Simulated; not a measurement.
**Rb: geometry relaxation**

Rb (2 atoms in the cell), computed with DFT, PBEsol, plane waves, PAW, no spin polarisation.

Figures and captions count atoms from 1; the log counts them from 0 in places.

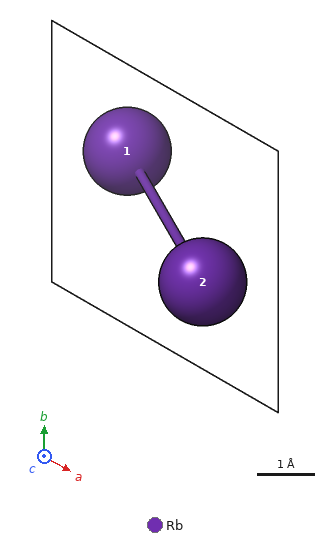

*The structure as given in the input (ball-and-stick view of the cell of the calculation, along the c axis; atoms are numbered from 1 in the order of the input). An atom can appear more than once, as a periodic image.*

Near neighbours in the periodic cell (some may lie outside the picture): Rb has 12 Rb at 4.61 to 4.63 Å.

### Input file
```yaml
crystal:
  lattice:
    - [4.6313131291, 0.0, 0.0]
    - [-2.3156565645, 4.0108348227, 0.0]
    - [0.0, 0.0, 7.5027272691]
  atoms:
    - { symbol: Rb, position: [0.3333333333, 0.6666666667, 0.25] }
    - { symbol: Rb, position: [0.6666666667, 0.3333333333, 0.75] }
kpoints:
  mp_grid: { grid: [10, 10, 6] }
scf:
  occupations: { method: fermi_dirac, width: 0.05 }
  initial_density: { chi_scale: 0.1 }
hamiltonian:
  xc: pbesol
  pseudopotentials: { kind: paw }
output:
  forces: true
  stress: true
  write_density: true
  write_potential: true
  elf: true
  volumetric_format: npy
relax:
  f_tol: 0.005
  max_steps: 30
  cell: { stress_tol: 0.11, fix: [volume] }
```

Run on 1 thread of Arm Neoverse V1, 112 GiB of memory available, shared host.

Launch command:
```bash
dft run input.yaml --threads 1 --pin off --max-ram 2048MiB --backend cpu --events-out ev --progress --plain --runs-dir out
```

### What the program printed
```
Engine: dft, aarch64-unknown-linux-gnu
Pseudopotentials: kind: paw
Pseudopotential: Rb, paw, valence charge 9, recommended cutoff 420 eV (normal), Rb.paw
Functional definition: PBEsol
  exchange = pbesol_x
  correlation = pbesol_c
Crystal: 2 atoms, lattice volume = 139.366 Å³
Basis set: ecut = 420 eV, 2731 PW (Γ), exchange–correlation on 64×64×108 points (8 copies of the dense FFT grid, shifted against one another)
Bands: 13, of which v1, the nominal top of the filled ones, is band 9 counted from 1 (8 counted from 0)
Symmetry: 24 space group operations
Space group: P63/mmc (ITA 194), of the structure as read, at distance tolerance 5.2e-5 Å
k-points: 56 of 600
Non-local potential: Rb, projectors of the file, l = 0: 3, l = 1: 2, l = 2: 2
PAW form: soft (Blöchl's): semilocal exchange-correlation on the pseudo side does not see the compensation charge
PAW frozen core: Rb, regenerated for the run's functional, and the local potential with it (the file was generated under x = pbe(κ = 0.804, μ = 0.2195149727645171), c = pbe(β = 0.06672455060314922))
PAW one-centre angular grid: Rb, 110 points (default); XC on 64 Gauss nodes
Initial density: superposition of atomic densities (chi_scale 0.1, normalization cell)
Initial wavefunctions: pseudopotential atomic-orbital guess
Functional: x = pbesol(κ = 0.804, μ = 0.12345679012345678), c = pbesol(β = 0.046)
SCF iter   1: F=—  HF=-6433.926590 eV  |F-HF|=—  |Δ(HF+E_count)|=         —  Δρ=3.69e-3  dr2=5.11e-2  ethr=3.10e-3  ⟨swp⟩=7.0  Hψ=4898  notcnv=0
preconditioner: auto → Kerker (q_TF=auto, 1.940 Å⁻¹)  [metal: Δε(μ)=0.045 eV  Ē_g=2.442 eV  σ=0.050 eV  W_gap=0.22  n_scr=22 (ndim 8)  ℏωp=4.4 eV  f_vac=0.000  D(μ)=1.75/eV (n_scr^D=2)]
SCF iter   2: F=—  HF=-6433.915601 eV  |F-HF|=—  |Δ(HF+E_count)|=   1.10e-2  Δρ=2.31e-3  dr2=2.26e-2  ethr=2.84e-4  ⟨swp⟩=1.4  Hψ=1205  notcnv=0
SCF iter   3: F=—  HF=-6433.909407 eV  |F-HF|=—  |Δ(HF+E_count)|=   6.19e-3  Δρ=8.78e-4  dr2=1.50e-3  ethr=1.25e-4  ⟨swp⟩=3.0  Hψ=1511  notcnv=0
SCF iter   4: F=—  HF=-6433.909655 eV  |F-HF|=—  |Δ(HF+E_count)|=   2.48e-4  Δρ=2.28e-4  dr2=5.19e-5  ethr=8.35e-6  ⟨swp⟩=2.0  Hψ=1238  notcnv=0
SCF iter   5: F=—  HF=-6433.909669 eV  |F-HF|=—  |Δ(HF+E_count)|=   1.32e-5  Δρ=5.39e-5  dr2=7.09e-6  ethr=2.88e-7  ⟨swp⟩=2.0  Hψ=1176  notcnv=0
SCF iter   6: F=—  HF=-6433.909671 eV  |F-HF|=—  |Δ(HF+E_count)|=   2.36e-6  Δρ=1.77e-5  dr2=9.97e-7  ethr=3.94e-8  ⟨swp⟩=1.7  Hψ=786  notcnv=0
SCF iter   7: F=-6433.909671 eV  HF=-6433.909671 eV  |F-HF|=1.43e-8  |Δ(HF+E_count)|=   1.49e-7  Δρ=3.97e-6  dr2=5.46e-8  ethr=5.56e-10  ⟨swp⟩=7.0  Hψ=4771  notcnv=0
SCF 1 converged in 7 iterations: F = -6433.909671 eV  dr2 = 5.46e-8
  greatest PAW one-centre occupation: 0.976 electrons in one spin orbital (limit 2), on the Rb atom at site 1 (counted from 0), in its partial waves of l = 0
relax step   1: F+E_penalty+E_count = -6433.90967114 eV  Δ(F+E_penalty+E_count) = +0.000e0 eV  max|allowed force component| = 3.354e-17 eV/Å  Δτ_max = 0.0000 Å  P = +0.956 GPa  Ω = 139.366 Å³  fix = [volume]  reactions: volume +0.956 GPa  (7 SCF iters, dr2 threshold 1.00e-7 eV, accepted)
Initial density: handed on by an earlier stage of this run
Initial wavefunctions: pseudopotential atomic-orbital guess (no wavefunctions were taken with the density)
iter 1 solved again at ethr=1.19e-7 eV; its pass at ethr=3.10e-3 eV (dr2=2.14e-5 eV) is discarded
SCF iter   1: F=—  HF=-6433.909671 eV  |F-HF|=—  |Δ(HF+E_count)|=         —  Δρ=3.95e-6  dr2=5.48e-8  ethr=1.19e-7  ⟨swp⟩=4.3  Hψ=7609  notcnv=0
preconditioner: auto → Kerker (q_TF=auto, 1.940 Å⁻¹)  [metal: Δε(μ)=0.043 eV  Ē_g=2.433 eV  σ=0.050 eV  W_gap=0.21  n_scr=22 (ndim 8)  ℏωp=4.4 eV  f_vac=0.000  D(μ)=1.75/eV (n_scr^D=2)]
SCF iter   2: F=—  HF=-6433.909671 eV  |F-HF|=—  |Δ(HF+E_count)|=   2.50e-7  Δρ=2.97e-6  dr2=3.31e-8  ethr=3.04e-10  ⟨swp⟩=2.5  Hψ=1219  notcnv=0
SCF iter   3: F=—  HF=-6433.909671 eV  |F-HF|=—  |Δ(HF+E_count)|=   7.34e-9  Δρ=7.60e-7  dr2=9.39e-10  ethr=1.84e-10  ⟨swp⟩=1.8  Hψ=789  notcnv=0
SCF iter   4: F=-6433.909671 eV  HF=-6433.909671 eV  |F-HF|=5.46e-11  |Δ(HF+E_count)|=  7.41e-10  Δρ=2.05e-7  dr2=7.15e-11  ethr=1.00e-12  ⟨swp⟩=5.4  Hψ=4464  notcnv=0
SCF 2 converged in 4 iterations: F = -6433.909671 eV  dr2 = 7.15e-11
relax step   2: F+E_penalty+E_count = -6433.90967114 eV  Δ(F+E_penalty+E_count) = -2.221e-9 eV  max|allowed force component| = 3.585e-17 eV/Å  Δτ_max = 0.0000 Å  P = +0.956 GPa  Ω = 139.366 Å³  fix = [volume]  reactions: volume +0.956 GPa  stress off target by 1.21e-2 GPa on what of the cell is left free  SCF on the basis re-selected at this cell (its energy is not comparable with the rows above)  (4 SCF iters)
```

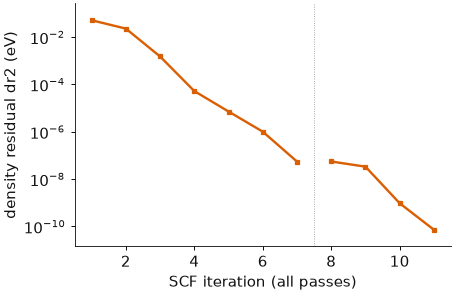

*Convergence of the self-consistent field: density residual dr2 against the SCF iteration. The dotted lines part the SCF passes of the relaxation: geometry steps, rejected trials and re-solves on a re-selected basis.*

The passes take 7 and 4 iterations.

```
basis re-selected at this cell: Δ(F+E_penalty+E_count) = -2.221e-9 eV, ΔP = -0.000 GPa vs the last step (what re-selecting the basis moved, of the pressure what is left beyond the Pulay correction that the steps carried, after the strain that the cell walked since its last selection, with what the two solves' SCF thresholds leave and, on support functions, any second-order correction that the steps lacked; it is no measure of the basis error at this ecutwfc). This SCF's stress stands 1.21e-2 GPa from its target on what of the cell is left free (relax.cell.stress_tol is 1.10e-1 GPa) and its largest allowed force component is 3.59e-17 eV/Å (relax.f_tol is 5.00e-3 eV/Å): within both
SCF converged after 4 iterations
Free energy (F): -6433.909671 eV
Harris-Foulkes:  -6433.909671 eV  (|F-HF|=5.46e-11)
Internal energy: -6433.895511 eV  (E = F + TS)
E sigma→0 (E₀):  -6433.902591 eV
Entropy (-TS):   -0.014160 eV (-7.080 meV/atom)
Fermi energy:    3.124360 eV
--- Per-component energies (eV) ---
  E_band       = -214.199004
  E_kinetic    = 382.811982
  E_local      = -1306.624799  (includes V_loc(G=0)·N_el)
  E_nonlocal   = 350.842405
  E_hartree    = 352.344206
  E_xc         = -256.263941
  E_vxc        = -269.573754  (∫ρ·V_xc dr)
  E_paw        = -5138.641352  (= ΣΔE_a)
  E_vpaw       = -76.343224  (= ΣTr[D̂ρ^β])
  E_aug_tail   = -0.000002  (compensation charges beyond the density's cutoff)
  E_ewald      = -818.611352
  E_core_change = 0.247341  (= ΣΔE_core)
  E_smearing   = -0.014160  (= −TS)
  E_closure    = 0.000000  (closes the sum)
  Σ components = -6433.909671   (vs F -6433.909671, Δ=0.00e0)
--- Forces (eV/Å), atoms counted from 1 ---
  atom   1  Rb    -0.00000000     0.00000000     0.00000000
  atom   2  Rb     0.00000000    -0.00000000     0.00000000
  max |Σ_I F_I| component: 2.31e-18 eV/Å
--- Stress (GPa, compression-positive) ---
        0.962185      -0.000000      -0.000000
       -0.000000       0.962185      -0.000000
       -0.000000      -0.000000       0.944109
  P = ⅓ Tr σ = 0.9562 GPa (9.562 kbar)
--- Band table (eV; the first three rows and the last of 56) ---
  k-point 0: bands = ["-25.6046", "-25.5904", "-9.8441", "-9.6389", "-9.6389", "-9.6071", "-9.6071", "-9.6045", "0.7849", "3.2048", "4.0501", "6.7900", "6.7900"]
  k-point 1: bands = ["-25.6037", "-25.5914", "-9.8288", "-9.6368", "-9.6368", "-9.6213", "-9.6092", "-9.6092", "0.8866", "2.8248", "4.4067", "6.7217", "6.7622"]
  k-point 2: bands = ["-25.6011", "-25.5940", "-9.7864", "-9.6667", "-9.6310", "-9.6310", "-9.6151", "-9.6151", "1.1817", "2.2150", "4.9861", "6.2199", "6.7477"]
  k-point 55: bands = ["-25.5878", "-25.5878", "-9.7974", "-9.7974", "-9.7361", "-9.7361", "-9.6469", "-9.6469", "3.9654", "3.9654", "4.5491", "4.5491", "4.8079"]
--- Relaxed structure (1 steps of the walk, 1 accepted, 1 SCFs on fresh bases) ---
  F+E_penalty+E_count = -6433.90967114 eV   max|allowed force component| = 3.585e-17 eV/Å   (the final SCF, on the basis selected at the relaxed cell)
  cell:  # Å, volume = 139.3664 Å³
    - [4.6313131291109695, -2.8867541025963886e-11, 0.0]
    - [-2.3156565645304847, 4.0108348227049335, 0.0]
    - [0.0, 0.0, 7.5027272691]
  atoms:
    - { symbol: Rb, position: [0.33333333333333326, 0.6666666666666666, 0.24999999999999994] }
    - { symbol: Rb, position: [0.6666666666666666, 0.33333333333333326, 0.7499999999999999] }
```

### File rho_z.tsv
```
# z_ang	rho[e/angstrom^3]
# format = dft-planar-average/11
# lattice	4.631313129	-0.000000000	0.000000000
# lattice	-2.315656565	4.010834823	0.000000000
# lattice	0.000000000	0.000000000	7.502727269
# sites	2
# site	37	0.000000000	2.673889882	1.875681817
# site	37	2.315656565	1.336944941	5.627045452
0.000000	1.963752e-2
0.138939	2.005487e-2
0.277879	2.148296e-2
0.416818	2.450544e-2
0.555758	3.026839e-2
0.694697	4.079650e-2
0.833636	5.923336e-2
0.972576	8.921257e-2
1.111515	1.325806e-1
1.250455	1.858951e-1
1.389394	2.389901e-1
1.528333	2.795689e-1
1.667273	3.017450e-1
1.806212	3.094529e-1
1.945152	3.094529e-1
2.084091	3.017450e-1
2.223030	2.795689e-1
2.361970	2.389901e-1
2.500909	1.858951e-1
2.639848	1.325806e-1
2.778788	8.921257e-2
2.917727	5.923336e-2
3.056667	4.079650e-2
3.195606	3.026839e-2
3.334545	2.450544e-2
3.473485	2.148296e-2
3.612424	2.005487e-2
3.751364	1.963752e-2
3.890303	2.005487e-2
4.029242	2.148296e-2
4.168182	2.450544e-2
4.307121	3.026839e-2
4.446061	4.079650e-2
4.585000	5.923336e-2
4.723939	8.921257e-2
4.862879	1.325806e-1
5.001818	1.858951e-1
5.140758	2.389901e-1
5.279697	2.795689e-1
5.418636	3.017450e-1
5.557576	3.094529e-1
5.696515	3.094529e-1
5.835455	3.017450e-1
5.974394	2.795689e-1
6.113333	2.389901e-1
6.252273	1.858951e-1
6.391212	1.325806e-1
6.530152	8.921257e-2
6.669091	5.923336e-2
6.808030	4.079650e-2
6.946970	3.026839e-2
7.085909	2.450544e-2
7.224848	2.148296e-2
7.363788	2.005487e-2
```

### File v_z.tsv
```
# z_ang	v_es[eV]	v_tot[eV]
# format = dft-planar-average/11
# xc	pbesol
# density_cutoff_ev	1680
# datasets	Rb=:simpson_from_first_knot:soft:shift=-820008
# lattice	4.631313129	-0.000000000	0.000000000
# lattice	-2.315656565	4.010834823	0.000000000
# lattice	0.000000000	0.000000000	7.502727269
# sites	2
# site	37	0.000000000	2.673889882	1.875681817
# site	37	2.315656565	1.336944941	5.627045452
0.000000	4.710398e0	-8.909669e-2
0.138939	4.675799e0	-1.061389e-1
0.277879	4.571245e0	-2.216075e-1
0.416818	4.390724e0	-4.960996e-1
0.555758	4.124418e0	-9.420464e-1
0.694697	3.745369e0	-1.594512e0
0.833636	3.222217e0	-2.481728e0
0.972576	2.499343e0	-3.642863e0
1.111515	1.408401e0	-5.209169e0
1.250455	-2.303692e-1	-7.326778e0
1.389394	-2.377167e0	-9.919856e0
1.528333	-4.683996e0	-1.259850e1
1.667273	-6.628693e0	-1.480363e1
1.806212	-7.735793e0	-1.604231e1
1.945152	-7.735793e0	-1.604231e1
2.084091	-6.628693e0	-1.480363e1
2.223030	-4.683996e0	-1.259850e1
2.361970	-2.377167e0	-9.919856e0
2.500909	-2.303692e-1	-7.326778e0
2.639848	1.408401e0	-5.209169e0
2.778788	2.499343e0	-3.642863e0
2.917727	3.222217e0	-2.481728e0
3.056667	3.745369e0	-1.594512e0
3.195606	4.124418e0	-9.420464e-1
3.334545	4.390724e0	-4.960996e-1
3.473485	4.571245e0	-2.216075e-1
3.612424	4.675799e0	-1.061389e-1
3.751364	4.710398e0	-8.909669e-2
3.890303	4.675799e0	-1.061389e-1
4.029242	4.571245e0	-2.216075e-1
4.168182	4.390724e0	-4.960996e-1
4.307121	4.124418e0	-9.420464e-1
4.446061	3.745369e0	-1.594512e0
4.585000	3.222217e0	-2.481728e0
4.723939	2.499343e0	-3.642863e0
4.862879	1.408401e0	-5.209169e0
5.001818	-2.303692e-1	-7.326778e0
5.140758	-2.377167e0	-9.919856e0
5.279697	-4.683996e0	-1.259850e1
5.418636	-6.628693e0	-1.480363e1
5.557576	-7.735793e0	-1.604231e1
5.696515	-7.735793e0	-1.604231e1
5.835455	-6.628693e0	-1.480363e1
5.974394	-4.683996e0	-1.259850e1
6.113333	-2.377167e0	-9.919856e0
6.252273	-2.303692e-1	-7.326778e0
6.391212	1.408401e0	-5.209169e0
6.530152	2.499343e0	-3.642863e0
6.669091	3.222217e0	-2.481728e0
6.808030	3.745369e0	-1.594512e0
6.946970	4.124418e0	-9.420464e-1
7.085909	4.390724e0	-4.960996e-1
7.224848	4.571245e0	-2.216075e-1
7.363788	4.675799e0	-1.061389e-1
```

### Trajectory as extended XYZ (Å, eV, eV/Å), 2 frames, from step=1 to step=2
```
2
Lattice="4.6313 0.0000 0.0000 -2.3157 4.0108 0.0000 0.0000 0.0000 7.5027" Properties=species:S:1:pos:R:3:forces:R:3 step=1 energy=-6433.90967 pressure_GPa=0.96
Rb    0.0000    2.6739    1.8757    0.0000   0.0000   0.0000
Rb    2.3157    1.3369    5.6270    0.0000   0.0000   0.0000
2
Lattice="4.6313 0.0000 0.0000 -2.3157 4.0108 0.0000 0.0000 0.0000 7.5027" Properties=species:S:1:pos:R:3:forces:R:3 step=2 energy=-6433.90967 pressure_GPa=0.96
Rb    0.0000    2.6739    1.8757    0.0000   0.0000   0.0000
Rb    2.3157    1.3369    5.6270    0.0000   0.0000   0.0000
```

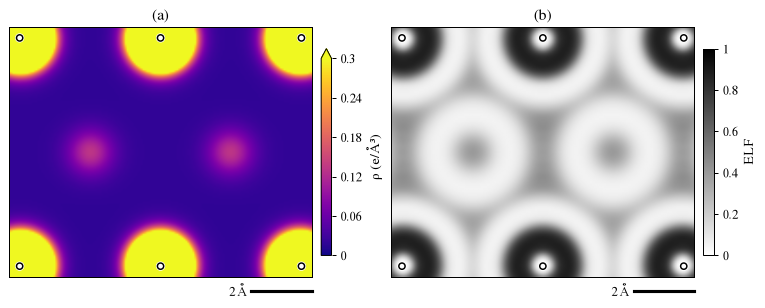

*(a) valence charge density (pseudo); (b) electron localisation function on the (100) plane of the conventional cell. Circles mark the nuclei in the plane (Rb).*

Atoms in the plane: Rb. Rb–Rb (4.63 Å): the density is about 0.02 e/Å³ at the midpoint; the ELF is about 0.15 at the midpoint; no shared electron pair. Away from the nuclei the density in this plane falls to 0.02 e/Å³ at its lowest. The strong features right at Rb lie inside the PAW spheres (semicore, d or f shells) and say nothing about bonding. Core electrons are frozen (PAW), so the fields are smoothed inside the atomic spheres.

### Results in brief

```csv
quantity,value
outcome,converged
space group (tolerance 0.01 Å),P6₃/mmc (194)
electrons treated,18
free energy,−6433.9097 eV
Fermi energy,3.124 eV
pressure,0.96 GPa
final volume,139.37 Å³
largest force (length of the vector) at the end,under 0.001 eV/Å
final cell,"a = 4.631 Å, b = 4.631 Å, c = 7.503 Å, α = 90.00°, β = 90.00°, γ = 120.00°"
wall time,15 s
peak memory,0.39 GiB
```

Settings chosen away from the usual ones: scf.initial_density.chi_scale = 0.1.
